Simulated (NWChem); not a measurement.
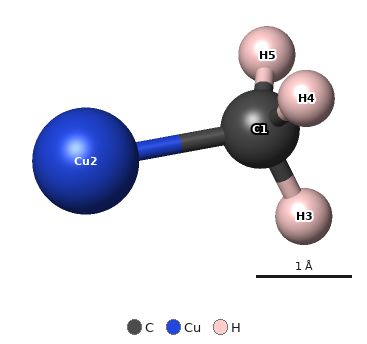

The input geometry (ball-and-stick view, seen at a tilt; atoms are numbered from 1 in the order of the input). Sticks mark near contacts.

Run report: CH3Cu, single-point calculation

CH3Cu, computed with MP2/pcseg-1, RHF (NWChem 7.3.0).

**Input**
```
start mol
title "CH3Cu"
memory stack 880 mb heap 220 mb global 1100 mb
charge 0

geometry units angstrom noautosym nocenter noautoz
   C        5.372720      -0.392110       0.867020
   Cu       4.963790      -0.497300       2.720250
   H        6.457400      -0.366910       0.748340
   H        4.927850       0.518040       0.461040
   H        4.959190      -1.269400       0.366540
end

basis "ao basis" spherical bse
   C library pcseg-1
   Cu library pcseg-1
   H library pcseg-1
end

scf
   thresh 1e-08
   maxiter 80
   print low
end

mp2
   freeze core 6
   tight
end

task mp2 energy
```

Run on 1 thread of AMD EPYC (Zen 4), 16 GiB of memory available, shared host.

Run as:
```bash
nwchem mol.nw > mol.out
```

**What the program printed**
```
Northwest Computational Chemistry Package (NWChem) 7.3.0
             --------------------------------------------------------

           Job information
           ---------------

    nwchem branch   = 7.3.0
    use scalapack   = T
    input           = mol.nw
    prefix          = mol.
    data base       = ./mol.db
    status          = startup
    nproc           =        1

           Memory information
           ------------------

    heap     =     28835840 doubles =      220.0 Mbytes
    stack    =    115343357 doubles =      880.0 Mbytes
    global   =    144179200 doubles =     1100.0 Mbytes (distinct from heap & stack)
    total    =    288358397 doubles =     2200.0 Mbytes
    verify   = yes
    hardfail = no

           Directory information
           ---------------------

  0 permanent = .
  0 scratch   = .

                                NWChem Input Module
                                -------------------

                                       CH3Cu
                                       -----

 Scaling coordinates for geometry "geometry" by  1.889725989
 (inverse scale =  0.529177249)

                             Geometry "geometry" -> ""
                             -------------------------

 Output coordinates in angstroms (scale by  1.889725989 to convert to a.u.)

  No.       Tag          Charge          X              Y              Z
 ---- ---------------- ---------- -------------- -------------- --------------
    1 C                    6.0000     5.37272000    -0.39211000     0.86702000
    2 Cu                  29.0000     4.96379000    -0.49730000     2.72025000
    3 H                    1.0000     6.45740000    -0.36691000     0.74834000
    4 H                    1.0000     4.92785000     0.51804000     0.46104000
    5 H                    1.0000     4.95919000    -1.26940000     0.36654000

      Atomic Mass
      -----------

      C                 12.000000
      Cu                62.929800
      H                  1.007825

 Effective nuclear repulsion energy (a.u.)      76.6426138101

            Nuclear Dipole moment (a.u.)
            ----------------------------
        X                 Y               Z
 ---------------- ---------------- ----------------
   363.8302106977   -33.8121679150   161.8839248322

            XYZ format geometry
            -------------------
     5
 geometry
 C                     5.37272000    -0.39211000     0.86702000
 Cu                    4.96379000    -0.49730000     2.72025000
 H                     6.45740000    -0.36691000     0.74834000
 H                     4.92785000     0.51804000     0.46104000
 H                     4.95919000    -1.26940000     0.36654000

 ==============================================================================
                                internuclear distances
 ------------------------------------------------------------------------------
       center one      |      center two      | atomic units |  angstroms
 ------------------------------------------------------------------------------
    2 Cu               |   1 C                |     3.59185  |     1.90072
    3 H                |   1 C                |     2.06253  |     1.09144
    4 H                |   1 C                |     2.06240  |     1.09138
    5 H                |   1 C                |     2.06242  |     1.09139
 ------------------------------------------------------------------------------
                         number of included internuclear distances:          4
 ==============================================================================

 ==============================================================================
                                 internuclear angles
 ------------------------------------------------------------------------------
        center 1       |       center 2       |       center 3       |  degrees
 ------------------------------------------------------------------------------
    2 Cu               |   1 C                |   3 H                |   108.73
    2 Cu               |   1 C                |   4 H                |   108.73
    2 Cu               |   1 C                |   5 H                |   108.73
    3 H                |   1 C                |   4 H                |   110.21
    3 H                |   1 C                |   5 H                |   110.20
    4 H                |   1 C                |   5 H                |   110.20
 ------------------------------------------------------------------------------
                            number of included internuclear angles:          6
 ==============================================================================

                      Basis "ao basis" -> "" (spherical)
                      -----
  [basis functions not shown]

 Summary of "ao basis" -> "" (spherical)
 ------------------------------------------------------------------------------
       Tag                 Description            Shells   Functions and Types
 ---------------- ------------------------------  ------  ---------------------
 C                          pcseg-1                  6       14   3s2p1d
 Cu                         pcseg-1                 11       31   5s3p2d1f
 H                          pcseg-1                  3        5   2s1p

                                 NWChem SCF Module
                                 -----------------

                                       CH3Cu

  ao basis        = "ao basis"
  functions       =    60
  atoms           =     5
  closed shells   =    19
  open shells     =     0
  charge          =   0.00
  wavefunction    = RHF
  input vectors   = atomic
  output vectors  = ./mol.movecs
  use symmetry    = F
  symmetry adapt  = F

 Forming initial guess at       0.0s

 Starting SCF solution at       0.5s

       Final RHF  results
       ------------------

         Total SCF energy =  -1678.269991007893
      One-electron energy =  -2496.882390146261
      Two-electron energy =    741.969785328249
 Nuclear repulsion energy =     76.642613810119

        Time for solution =     17.6s

                   NWChem MP2 Semi-direct Energy/Gradient Module
                   ---------------------------------------------

                                       CH3Cu

  Basis functions       =     60
  Molecular orbitals    =     60
  Frozen core           =      6
  Frozen virtuals       =      0
  Active alpha occupied =     13
  Active beta occupied  =     13
  Active alpha virtual  =     41
  Active beta virtual   =     41
  Use MO symmetry       = F
  Use skeleton AO sym   = F

  AO/Fock/Back tols     =   1.0D-11  1.0D-11  1.0D-11

 GA uses MA = F    GA memory limited = T

 Available:
  local mem=  1.26D+08
 global mem=  1.44D+08
 local disk=  0.00D+00
   1 passes of  13:        3145728                      33983                   3315306.
   1 passes of  13: M    126148865           G      144172000           F     123003137.

 Semi-direct pass number   1 of   1  for RHF alpha+beta  at       18.1s
 Done moints_semi at       19.6s
 Done maket at       19.6s
 Done multipass loop at       19.6s

          -------------------------------------------
          SCF energy               -1678.269991007893
          Correlation energy          -0.548046532447
          Singlet pairs               -0.281338229752
          Triplet pairs               -0.266708302695
          Total MP2 energy         -1678.818037540340
          -------------------------------------------

          ---------------------------------------------------
                    Spin Component Scaled (SCS) MP2
          Same spin pairs                     -0.177805535130
          Same spin scaling factor             0.333333333333
          Opposite spin pairs                 -0.370240997317
          Opposite spin scaling fact.          1.200000000000
          SCS-MP2 correlation energy          -0.503557708491
          Total SCS-MP2 energy             -1678.773548716384
          ---------------------------------------------------

 -----------------------
 Task  times  cpu:       19.6s     wall:       19.6s
 Total times  cpu:       19.6s     wall:       19.6s
```

**Summary**

```json
{"quantity": "outcome", "value": "converged"}
{"quantity": "total energy", "value": "−1678.818038 hartree"}
{"quantity": "SCF energy", "value": "−1678.269991 hartree"}
{"quantity": "correlation energy", "value": "−0.548047 hartree"}
{"quantity": "basis functions", "value": "60"}
{"quantity": "wall time", "value": "20 s"}
{"quantity": "peak memory", "value": "0.13 GiB"}
```
